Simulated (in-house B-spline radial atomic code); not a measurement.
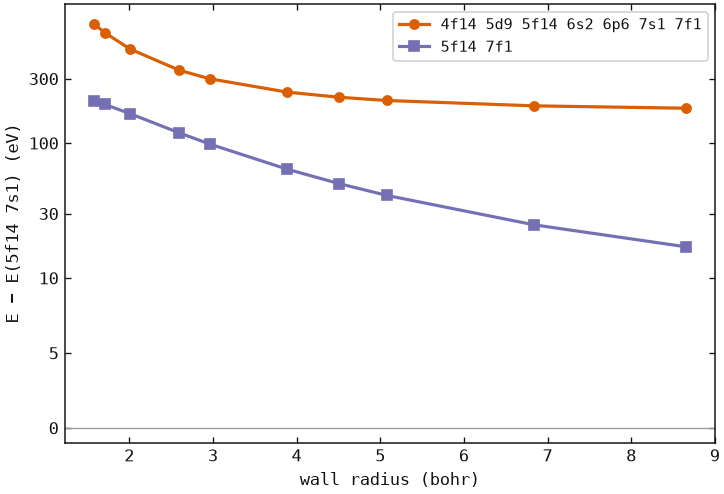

The No⁺ ion in the configuration [Rn] 5f14 7s1. It is put inside a hard spherical wall of varying radius. Theory: non-relativistic Hartree-Fock, average of configuration, point nucleus, hard spherical wall, basis-set limit (computed with an in-house B-spline radial code). The runs are spin-unpolarised. The plot shows the energy of other fillings against the starting one at the same radius, on a scale that is linear within ±10 eV and logarithmic beyond.

Q: Does confinement change the order of these fillings?

A: Against 5f14 7s1: 4f14 5d9 5f14 6s2 6p6 7s1 7f1 lies 181.2 eV above it at 8.65 bohr and never crosses it, ending at 762.1 eV at 1.58 bohr; 5f14 7f1 lies 17.0 eV above it at 8.65 bohr and never crosses it, ending at 204.3 eV at 1.58 bohr. At the tightest wall the lowest of the fillings run is 5f14 7s1; others weren't tried.

Time and hardware: 30 timed runs behind this took 0.11 to 0.24 s of wall time each (median 0.15 s), on one thread (processor not recorded).
